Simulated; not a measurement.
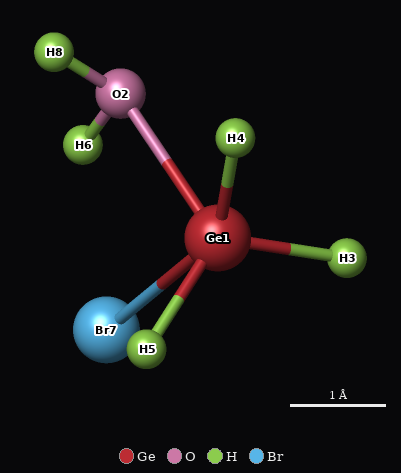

Fig. 1: The input geometry (ball-and-stick view, seen at a tilt; atoms are numbered from 1 in the order of the input). Sticks mark near contacts. Bond lengths as drawn: Br–Ge 2.80 Å, Ge–H 1.53 to 1.56 Å, Ge–O 2.07 Å and H–O 0.97 to 1.02 Å.

**GeH5BrO: molecular dynamics (part 1 of 3)**

GeH5BrO, computed with RKS B3LYP-D4/def2-SVP.

It belongs to a series of runs on one base structure; here: dynamics from the highest image of the converged band. Figures and captions count atoms from 1; the log counts them from 0 in places.

### Log
```
Engine: dft, x86_64-unknown-linux-gnu
Functional definition: B3LYP
  parameter a0 = 0.2
  parameter ax = 0.72
  parameter ac = 0.81
  exchange = (1 - a0 - ax)*slater_x + ax*b88_x + a0*exact_x
  correlation = (1 - ac)*vwn_rpa_c + ac*lyp_c
1084 factors; integrals over basis functions are off by at most 3.1e-4 eV
mean field evaluation 1: about -128674.6288 eV, gradient 4.4e1 eV
mean field evaluation 2: about -128669.8095 eV, gradient 6.9e1 eV
mean field evaluation 4: about -128677.8513 eV, gradient 3.4e0 eV
mean field evaluation 8: about -128677.8788 eV, gradient 1.3e-1 eV
mean field evaluation 16: about -128677.8788 eV, gradient 1.1e-5 eV
mean field -128677.87879256 eV, -4728.8248246276 hartree, gradient 1.1e-5 eV, S^2 0.000000; 0 other end points of the search recorded, 0 dependent functions left out
the calculation of the forces begins
reference -128677.87903725 eV, -4728.8248336199 hartree; 40, 40 occupied and 63, 63 virtual orbitals, 1084 factors
md step     0: t =     0.00 fs  T =   100.0 K  F+E_penalty+E_count = -128678.12090226 eV  E_kin = 0.077556 eV  conserved = -128678.04334627 eV  (26 SCF iters)
these checks for a lower state are left out or cut short: starts, cluster_reference, orbital_swaps, neighbouring_geometries, increment
1084 factors; integrals over basis functions are off by at most 3.0e-4 eV
mean field -128677.87796653 eV, -4728.8247942717 hartree, gradient 1.8e-5 eV, S^2 0.000000; 0 other end points of the search recorded, 0 dependent functions left out
the calculation of the forces begins
reference -128677.87821115 eV, -4728.8248032613 hartree; 40, 40 occupied and 63, 63 virtual orbitals, 1084 factors
md step     1: t =     0.50 fs  T =    99.1 K  F+E_penalty+E_count = -128678.12020720 eV  E_kin = 0.076869 eV  conserved = -128678.04333830 eV  (23 SCF iters)
[... from here on the SCF iterations and repeated set-up lines of each step are left out, up to the last step ...]
md step     2: t =     1.00 fs  T =    96.6 K  F+E_penalty+E_count = -128678.11822163 eV  E_kin = 0.074906 eV  conserved = -128678.04331531 eV  (23 SCF iters)
md step     3: t =     1.50 fs  T =    92.9 K  F+E_penalty+E_count = -128678.11530856 eV  E_kin = 0.072025 eV  conserved = -128678.04328368 eV  (23 SCF iters)
md step     4: t =     2.00 fs  T =    88.6 K  F+E_penalty+E_count = -128678.11196762 eV  E_kin = 0.068716 eV  conserved = -128678.04325165 eV  (23 SCF iters)
md step     5: t =     2.50 fs  T =    84.4 K  F+E_penalty+E_count = -128678.10870489 eV  E_kin = 0.065478 eV  conserved = -128678.04322655 eV  (23 SCF iters)
md step     6: t =     3.00 fs  T =    80.8 K  F+E_penalty+E_count = -128678.10591624 eV  E_kin = 0.062703 eV  conserved = -128678.04321303 eV  (23 SCF iters)
md step     7: t =     3.50 fs  T =    78.1 K  F+E_penalty+E_count = -128678.10381641 eV  E_kin = 0.060605 eV  conserved = -128678.04321151 eV  (23 SCF iters)
md step     8: t =     4.00 fs  T =    76.3 K  F+E_penalty+E_count = -128678.10243063 eV  E_kin = 0.059211 eV  conserved = -128678.04321915 eV  (23 SCF iters)
md step     9: t =     4.50 fs  T =    75.3 K  F+E_penalty+E_count = -128678.10163974 eV  E_kin = 0.058408 eV  conserved = -128678.04323126 eV  (23 SCF iters)
md step    10: t =     5.00 fs  T =    74.8 K  F+E_penalty+E_count = -128678.10125298 eV  E_kin = 0.058009 eV  conserved = -128678.04324354 eV  (23 SCF iters)
md step    11: t =     5.50 fs  T =    74.6 K  F+E_penalty+E_count = -128678.10107341 eV  E_kin = 0.057819 eV  conserved = -128678.04325414 eV  (23 SCF iters)
md step    12: t =     6.00 fs  T =    74.4 K  F+E_penalty+E_count = -128678.10092771 eV  E_kin = 0.057664 eV  conserved = -128678.04326365 eV  (23 SCF iters)
md step    13: t =     6.50 fs  T =    74.0 K  F+E_penalty+E_count = -128678.10065715 eV  E_kin = 0.057383 eV  conserved = -128678.04327392 eV  (23 SCF iters)
md step    14: t =     7.00 fs  T =    73.2 K  F+E_penalty+E_count = -128678.10009146 eV  E_kin = 0.056806 eV  conserved = -128678.04328583 eV  (23 SCF iters)
md step    15: t =     7.50 fs  T =    71.9 K  F+E_penalty+E_count = -128678.09904002 eV  E_kin = 0.055743 eV  conserved = -128678.04329732 eV  (22 SCF iters)
md step    16: t =     8.00 fs  T =    69.7 K  F+E_penalty+E_count = -128678.09732437 eV  E_kin = 0.054021 eV  conserved = -128678.04330369 eV  (23 SCF iters)
md step    17: t =     8.50 fs  T =    66.5 K  F+E_penalty+E_count = -128678.09484647 eV  E_kin = 0.051546 eV  conserved = -128678.04330074 eV  (23 SCF iters)
md step    18: t =     9.00 fs  T =    62.4 K  F+E_penalty+E_count = -128678.09165614 eV  E_kin = 0.048370 eV  conserved = -128678.04328644 eV  (23 SCF iters)
md step    19: t =     9.50 fs  T =    57.7 K  F+E_penalty+E_count = -128678.08798145 eV  E_kin = 0.044719 eV  conserved = -128678.04326275 eV  (23 SCF iters)
md step    20: t =    10.00 fs  T =    52.8 K  F+E_penalty+E_count = -128678.08419792 eV  E_kin = 0.040963 eV  conserved = -128678.04323510 eV  (23 SCF iters)
md step    21: t =    10.50 fs  T =    48.4 K  F+E_penalty+E_count = -128678.08074306 eV  E_kin = 0.037533 eV  conserved = -128678.04321031 eV  (22 SCF iters)
md step    22: t =    11.00 fs  T =    44.9 K  F+E_penalty+E_count = -128678.07800613 eV  E_kin = 0.034811 eV  conserved = -128678.04319511 eV  (27 SCF iters)
md step    23: t =    11.50 fs  T =    42.6 K  F+E_penalty+E_count = -128678.07622741 eV  E_kin = 0.033035 eV  conserved = -128678.04319276 eV  (23 SCF iters)
md step    24: t =    12.00 fs  T =    41.6 K  F+E_penalty+E_count = -128678.07544356 eV  E_kin = 0.032240 eV  conserved = -128678.04320315 eV  (23 SCF iters)
md step    25: t =    12.50 fs  T =    41.6 K  F+E_penalty+E_count = -128678.07549075 eV  E_kin = 0.032268 eV  conserved = -128678.04322241 eV  (23 SCF iters)
md step    26: t =    13.00 fs  T =    42.3 K  F+E_penalty+E_count = -128678.07606490 eV  E_kin = 0.032820 eV  conserved = -128678.04324455 eV  (23 SCF iters)
md step    27: t =    13.50 fs  T =    43.3 K  F+E_penalty+E_count = -128678.07681517 eV  E_kin = 0.033551 eV  conserved = -128678.04326375 eV  (22 SCF iters)
md step    28: t =    14.00 fs  T =    44.0 K  F+E_penalty+E_count = -128678.07743592 eV  E_kin = 0.034159 eV  conserved = -128678.04327643 eV  (23 SCF iters)
md step    29: t =    14.50 fs  T =    44.4 K  F+E_penalty+E_count = -128678.07772353 eV  E_kin = 0.034441 eV  conserved = -128678.04328227 eV  (23 SCF iters)
md step    30: t =    15.00 fs  T =    44.2 K  F+E_penalty+E_count = -128678.07758102 eV  E_kin = 0.034297 eV  conserved = -128678.04328401 eV  (23 SCF iters)
md step    31: t =    15.50 fs  T =    43.4 K  F+E_penalty+E_count = -128678.07697952 eV  E_kin = 0.033695 eV  conserved = -128678.04328458 eV  (22 SCF iters)
md step    32: t =    16.00 fs  T =    42.1 K  F+E_penalty+E_count = -128678.07591272 eV  E_kin = 0.032628 eV  conserved = -128678.04328505 eV  (22 SCF iters)
md step    33: t =    16.50 fs  T =    40.1 K  F+E_penalty+E_count = -128678.07437994 eV  E_kin = 0.031096 eV  conserved = -128678.04328354 eV  (23 SCF iters)
md step    34: t =    17.00 fs  T =    37.6 K  F+E_penalty+E_count = -128678.07241356 eV  E_kin = 0.029137 eV  conserved = -128678.04327663 eV  (23 SCF iters)
md step    35: t =    17.50 fs  T =    34.6 K  F+E_penalty+E_count = -128678.07013118 eV  E_kin = 0.026869 eV  conserved = -128678.04326186 eV  (23 SCF iters)
md step    36: t =    18.00 fs  T =    31.6 K  F+E_penalty+E_count = -128678.06777213 eV  E_kin = 0.024532 eV  conserved = -128678.04323970 eV  (23 SCF iters)
md step    37: t =    18.50 fs  T =    29.0 K  F+E_penalty+E_count = -128678.06568518 eV  E_kin = 0.022470 eV  conserved = -128678.04321531 eV  (23 SCF iters)
md step    38: t =    19.00 fs  T =    27.2 K  F+E_penalty+E_count = -128678.06425439 eV  E_kin = 0.021059 eV  conserved = -128678.04319554 eV  (23 SCF iters)
md step    39: t =    19.50 fs  T =    26.6 K  F+E_penalty+E_count = -128678.06379081 eV  E_kin = 0.020604 eV  conserved = -128678.04318705 eV  (23 SCF iters)
md step    40: t =    20.00 fs  T =    27.4 K  F+E_penalty+E_count = -128678.06442758 eV  E_kin = 0.021234 eV  conserved = -128678.04319358 eV  (22 SCF iters)
md step    41: t =    20.50 fs  T =    29.5 K  F+E_penalty+E_count = -128678.06606016 eV  E_kin = 0.022845 eV  conserved = -128678.04321475 eV  (23 SCF iters)
md step    42: t =    21.00 fs  T =    32.4 K  F+E_penalty+E_count = -128678.06835460 eV  E_kin = 0.025109 eV  conserved = -128678.04324539 eV  (23 SCF iters)
md step    43: t =    21.50 fs  T =    35.5 K  F+E_penalty+E_count = -128678.07082723 eV  E_kin = 0.027550 eV  conserved = -128678.04327753 eV  (23 SCF iters)
md step    44: t =    22.00 fs  T =    38.3 K  F+E_penalty+E_count = -128678.07297078 eV  E_kin = 0.029668 eV  conserved = -128678.04330264 eV  (23 SCF iters)
md step    45: t =    22.50 fs  T =    40.1 K  F+E_penalty+E_count = -128678.07438813 eV  E_kin = 0.031074 eV  conserved = -128678.04331456 eV  (23 SCF iters)
md step    46: t =    23.00 fs  T =    40.7 K  F+E_penalty+E_count = -128678.07488822 eV  E_kin = 0.031576 eV  conserved = -128678.04331190 eV  (27 SCF iters)
md step    47: t =    23.50 fs  T =    40.2 K  F+E_penalty+E_count = -128678.07450957 eV  E_kin = 0.031212 eV  conserved = -128678.04329777 eV  (23 SCF iters)
md step    48: t =    24.00 fs  T =    38.9 K  F+E_penalty+E_count = -128678.07346855 eV  E_kin = 0.030190 eV  conserved = -128678.04327891 eV  (23 SCF iters)
md step    49: t =    24.50 fs  T =    37.1 K  F+E_penalty+E_count = -128678.07205734 eV  E_kin = 0.028796 eV  conserved = -128678.04326178 eV  (22 SCF iters)
md step    50: t =    25.00 fs  T =    35.2 K  F+E_penalty+E_count = -128678.07054420 eV  E_kin = 0.027294 eV  conserved = -128678.04324985 eV  (22 SCF iters)
md step    51: t =    25.50 fs  T =    33.4 K  F+E_penalty+E_count = -128678.06911949 eV  E_kin = 0.025877 eV  conserved = -128678.04324250 eV  (23 SCF iters)
md step    52: t =    26.00 fs  T =    31.8 K  F+E_penalty+E_count = -128678.06790251 eV  E_kin = 0.024666 eV  conserved = -128678.04323686 eV  (23 SCF iters)
md step    53: t =    26.50 fs  T =    30.6 K  F+E_penalty+E_count = -128678.06698576 eV  E_kin = 0.023756 eV  conserved = -128678.04323008 eV  (22 SCF iters)
md step    54: t =    27.00 fs  T =    30.0 K  F+E_penalty+E_count = -128678.06647730 eV  E_kin = 0.023256 eV  conserved = -128678.04322173 eV  (23 SCF iters)
md step    55: t =    27.50 fs  T =    30.0 K  F+E_penalty+E_count = -128678.06650697 eV  E_kin = 0.023293 eV  conserved = -128678.04321424 eV  (23 SCF iters)
md step    56: t =    28.00 fs  T =    30.9 K  F+E_penalty+E_count = -128678.06718944 eV  E_kin = 0.023978 eV  conserved = -128678.04321160 eV  (22 SCF iters)
md step    57: t =    28.50 fs  T =    32.7 K  F+E_penalty+E_count = -128678.06856266 eV  E_kin = 0.025345 eV  conserved = -128678.04321732 eV  (23 SCF iters)
md step    58: t =    29.00 fs  T =    35.2 K  F+E_penalty+E_count = -128678.07053334 eV  E_kin = 0.027301 eV  conserved = -128678.04323266 eV  (23 SCF iters)
md step    59: t =    29.50 fs  T =    38.2 K  F+E_penalty+E_count = -128678.07285854 eV  E_kin = 0.029603 eV  conserved = -128678.04325542 eV  (23 SCF iters)
md step    60: t =    30.00 fs  T =    41.1 K  F+E_penalty+E_count = -128678.07517975 eV  E_kin = 0.031899 eV  conserved = -128678.04328045 eV  (23 SCF iters)
md step    61: t =    30.50 fs  T =    43.6 K  F+E_penalty+E_count = -128678.07710487 eV  E_kin = 0.033804 eV  conserved = -128678.04330089 eV  (23 SCF iters)
md step    62: t =    31.00 fs  T =    45.1 K  F+E_penalty+E_count = -128678.07831578 eV  E_kin = 0.035005 eV  conserved = -128678.04331050 eV  (22 SCF iters)
md step    63: t =    31.50 fs  T =    45.6 K  F+E_penalty+E_count = -128678.07866522 eV  E_kin = 0.035359 eV  conserved = -128678.04330613 eV  (22 SCF iters)
md step    64: t =    32.00 fs  T =    45.0 K  F+E_penalty+E_count = -128678.07822479 eV  E_kin = 0.034936 eV  conserved = -128678.04328914 eV  (22 SCF iters)
md step    65: t =    32.50 fs  T =    43.8 K  F+E_penalty+E_count = -128678.07726148 eV  E_kin = 0.033996 eV  conserved = -128678.04326557 eV  (23 SCF iters)
md step    66: t =    33.00 fs  T =    42.4 K  F+E_penalty+E_count = -128678.07614654 eV  E_kin = 0.032904 eV  conserved = -128678.04324293 eV  (23 SCF iters)
md step    67: t =    33.50 fs  T =    41.3 K  F+E_penalty+E_count = -128678.07523588 eV  E_kin = 0.032008 eV  conserved = -128678.04322768 eV  (22 SCF iters)
md step    68: t =    34.00 fs  T =    40.7 K  F+E_penalty+E_count = -128678.07477064 eV  E_kin = 0.031548 eV  conserved = -128678.04322233 eV  (23 SCF iters)
md step    69: t =    34.50 fs  T =    40.8 K  F+E_penalty+E_count = -128678.07483803 eV  E_kin = 0.031613 eV  conserved = -128678.04322517 eV  (23 SCF iters)
md step    70: t =    35.00 fs  T =    41.5 K  F+E_penalty+E_count = -128678.07539710 eV  E_kin = 0.032165 eV  conserved = -128678.04323196 eV  (27 SCF iters)
md step    71: t =    35.50 fs  T =    42.7 K  F+E_penalty+E_count = -128678.07634194 eV  E_kin = 0.033103 eV  conserved = -128678.04323898 eV  (22 SCF iters)
md step    72: t =    36.00 fs  T =    44.2 K  F+E_penalty+E_count = -128678.07756026 eV  E_kin = 0.034316 eV  conserved = -128678.04324466 eV  (22 SCF iters)
md step    73: t =    36.50 fs  T =    46.0 K  F+E_penalty+E_count = -128678.07895871 eV  E_kin = 0.035709 eV  conserved = -128678.04324968 eV  (22 SCF iters)
md step    74: t =    37.00 fs  T =    48.0 K  F+E_penalty+E_count = -128678.08045217 eV  E_kin = 0.037196 eV  conserved = -128678.04325632 eV  (22 SCF iters)
md step    75: t =    37.50 fs  T =    49.9 K  F+E_penalty+E_count = -128678.08193239 eV  E_kin = 0.038667 eV  conserved = -128678.04326574 eV  (22 SCF iters)
md step    76: t =    38.00 fs  T =    51.5 K  F+E_penalty+E_count = -128678.08324634 eV  E_kin = 0.039969 eV  conserved = -128678.04327772 eV  (22 SCF iters)
md step    77: t =    38.50 fs  T =    52.8 K  F+E_penalty+E_count = -128678.08420196 eV  E_kin = 0.040912 eV  conserved = -128678.04328950 eV  (23 SCF iters)
md step    78: t =    39.00 fs  T =    53.3 K  F+E_penalty+E_count = -128678.08461113 eV  E_kin = 0.041314 eV  conserved = -128678.04329683 eV  (23 SCF iters)
md step    79: t =    39.50 fs  T =    52.9 K  F+E_penalty+E_count = -128678.08435772 eV  E_kin = 0.041062 eV  conserved = -128678.04329529 eV  (23 SCF iters)
md step    80: t =    40.00 fs  T =    51.8 K  F+E_penalty+E_count = -128678.08346685 eV  E_kin = 0.040184 eV  conserved = -128678.04328290 eV  (23 SCF iters)
md step    81: t =    40.50 fs  T =    50.1 K  F+E_penalty+E_count = -128678.08213949 eV  E_kin = 0.038879 eV  conserved = -128678.04326018 eV  (23 SCF iters)
md step    82: t =    41.00 fs  T =    48.4 K  F+E_penalty+E_count = -128678.08073257 eV  E_kin = 0.037500 eV  conserved = -128678.04323298 eV  (23 SCF iters)
md step    83: t =    41.50 fs  T =    47.0 K  F+E_penalty+E_count = -128678.07967175 eV  E_kin = 0.036463 eV  conserved = -128678.04320917 eV  (22 SCF iters)
md step    84: t =    42.00 fs  T =    46.6 K  F+E_penalty+E_count = -128678.07932887 eV  E_kin = 0.036133 eV  conserved = -128678.04319600 eV  (23 SCF iters)
md step    85: t =    42.50 fs  T =    47.3 K  F+E_penalty+E_count = -128678.07991025 eV  E_kin = 0.036713 eV  conserved = -128678.04319681 eV  (22 SCF iters)
md step    86: t =    43.00 fs  T =    49.2 K  F+E_penalty+E_count = -128678.08140465 eV  E_kin = 0.038195 eV  conserved = -128678.04320978 eV  (23 SCF iters)
md step    87: t =    43.50 fs  T =    52.1 K  F+E_penalty+E_count = -128678.08361117 eV  E_kin = 0.040382 eV  conserved = -128678.04322914 eV  (23 SCF iters)
md step    88: t =    44.00 fs  T =    55.4 K  F+E_penalty+E_count = -128678.08622837 eV  E_kin = 0.042980 eV  conserved = -128678.04324818 eV  (23 SCF iters)
md step    89: t =    44.50 fs  T =    58.9 K  F+E_penalty+E_count = -128678.08895874 eV  E_kin = 0.045696 eV  conserved = -128678.04326229 eV  (23 SCF iters)
md step    90: t =    45.00 fs  T =    62.3 K  F+E_penalty+E_count = -128678.09158267 eV  E_kin = 0.048313 eV  conserved = -128678.04326990 eV  (23 SCF iters)
md step    91: t =    45.50 fs  T =    65.4 K  F+E_penalty+E_count = -128678.09398085 eV  E_kin = 0.050708 eV  conserved = -128678.04327285 eV  (23 SCF iters)
md step    92: t =    46.00 fs  T =    68.1 K  F+E_penalty+E_count = -128678.09610819 eV  E_kin = 0.052834 eV  conserved = -128678.04327390 eV  (23 SCF iters)
md step    93: t =    46.50 fs  T =    70.5 K  F+E_penalty+E_count = -128678.09794824 eV  E_kin = 0.054673 eV  conserved = -128678.04327573 eV  (23 SCF iters)
md step    94: t =    47.00 fs  T =    72.5 K  F+E_penalty+E_count = -128678.09947438 eV  E_kin = 0.056196 eV  conserved = -128678.04327871 eV  (27 SCF iters)
md step    95: t =    47.50 fs  T =    74.0 K  F+E_penalty+E_count = -128678.10064240 eV  E_kin = 0.057361 eV  conserved = -128678.04328111 eV  (23 SCF iters)
md step    96: t =    48.00 fs  T =    75.0 K  F+E_penalty+E_count = -128678.10141719 eV  E_kin = 0.058137 eV  conserved = -128678.04328002 eV  (23 SCF iters)
md step    97: t =    48.50 fs  T =    75.5 K  F+E_penalty+E_count = -128678.10182015 eV  E_kin = 0.058548 eV  conserved = -128678.04327215 eV  (23 SCF iters)
md step    98: t =    49.00 fs  T =    75.7 K  F+E_penalty+E_count = -128678.10197356 eV  E_kin = 0.058716 eV  conserved = -128678.04325745 eV  (23 SCF iters)
md step    99: t =    49.50 fs  T =    75.9 K  F+E_penalty+E_count = -128678.10210550 eV  E_kin = 0.058867 eV  conserved = -128678.04323869 eV  (23 SCF iters)
md step   100: t =    50.00 fs  T =    76.4 K  F+E_penalty+E_count = -128678.10250372 eV  E_kin = 0.059281 eV  conserved = -128678.04322223 eV  (23 SCF iters)
md step   101: t =    50.50 fs  T =    77.6 K  F+E_penalty+E_count = -128678.10342145 eV  E_kin = 0.060207 eV  conserved = -128678.04321457 eV  (23 SCF iters)
md step   102: t =    51.00 fs  T =    79.6 K  F+E_penalty+E_count = -128678.10497619 eV  E_kin = 0.061757 eV  conserved = -128678.04321954 eV  (23 SCF iters)
md step   103: t =    51.50 fs  T =    82.3 K  F+E_penalty+E_count = -128678.10708933 eV  E_kin = 0.063853 eV  conserved = -128678.04323612 eV  (23 SCF iters)
md step   104: t =    52.00 fs  T =    85.4 K  F+E_penalty+E_count = -128678.10950105 eV  E_kin = 0.066242 eV  conserved = -128678.04325896 eV  (23 SCF iters)
md step   105: t =    52.50 fs  T =    88.4 K  F+E_penalty+E_count = -128678.11185625 eV  E_kin = 0.068576 eV  conserved = -128678.04328017 eV  (23 SCF iters)
md step   106: t =    53.00 fs  T =    90.9 K  F+E_penalty+E_count = -128678.11382409 eV  E_kin = 0.070531 eV  conserved = -128678.04329319 eV  (23 SCF iters)
md step   107: t =    53.50 fs  T =    92.7 K  F+E_penalty+E_count = -128678.11519791 eV  E_kin = 0.071902 eV  conserved = -128678.04329572 eV  (23 SCF iters)
md step   108: t =    54.00 fs  T =    93.7 K  F+E_penalty+E_count = -128678.11593588 eV  E_kin = 0.072647 eV  conserved = -128678.04328889 eV  (23 SCF iters)
md step   109: t =    54.50 fs  T =    93.9 K  F+E_penalty+E_count = -128678.11614022 eV  E_kin = 0.072863 eV  conserved = -128678.04327738 eV  (23 SCF iters)
md step   110: t =    55.00 fs  T =    93.8 K  F+E_penalty+E_count = -128678.11598976 eV  E_kin = 0.072724 eV  conserved = -128678.04326582 eV  (23 SCF iters)
md step   111: t =    55.50 fs  T =    93.4 K  F+E_penalty+E_count = -128678.11566508 eV  E_kin = 0.072407 eV  conserved = -128678.04325785 eV  (23 SCF iters)
md step   112: t =    56.00 fs  T =    92.9 K  F+E_penalty+E_count = -128678.11529326 eV  E_kin = 0.072039 eV  conserved = -128678.04325389 eV  (23 SCF iters)
md step   113: t =    56.50 fs  T =    92.4 K  F+E_penalty+E_count = -128678.11493494 eV  E_kin = 0.071682 eV  conserved = -128678.04325264 eV  (23 SCF iters)
```

Time and hardware: the B3LYP-D4/def2-SVP dynamics run behind this (8 atoms in its input) took 10 min on 2 threads of AMD EPYC 7R13 (Zen 3), with a peak memory of 0.27 GiB. Launch command: `dft run input.yaml --threads 2 --pin off --max-ram 3072MiB --backend cpu --events-out ev --progress --plain --runs-dir out`. The host was shared, and the program was a development build.
